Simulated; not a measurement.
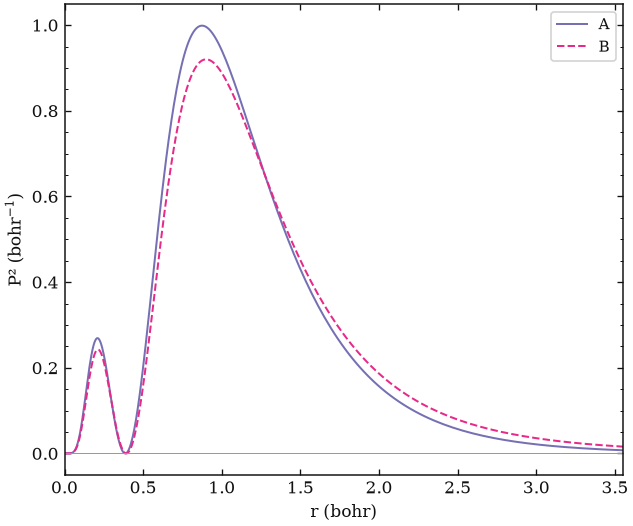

Two nuclei with the same 97 electrons, [Rn] 5f9 7s2, were computed: Z = 96.9 with 97 electrons; Z = 97.7 with 97 electrons. All numbers are computed, not measured: scalar-relativistic Kohn-Sham, BLYP, spin-unpolarised, spherical densities, finite nucleus (the in-house radial solver).

The plot shows P² of the 5f orbital in both runs (large components where relativistic).

> Assign A and B.

A is Z = 97.7 with 97 electrons (⟨r⟩ = 1.17 bohr, eigenvalue −11.9 eV); B is Z = 96.9 with 97 electrons (⟨r⟩ = 1.27 bohr, eigenvalue −2.30 eV). The larger nuclear charge pulls the orbital in.

Timing: of two timed runs behind this, the shorter needed 0.19 s of wall time and the longer 0.2 s, on one thread (processor not recorded).
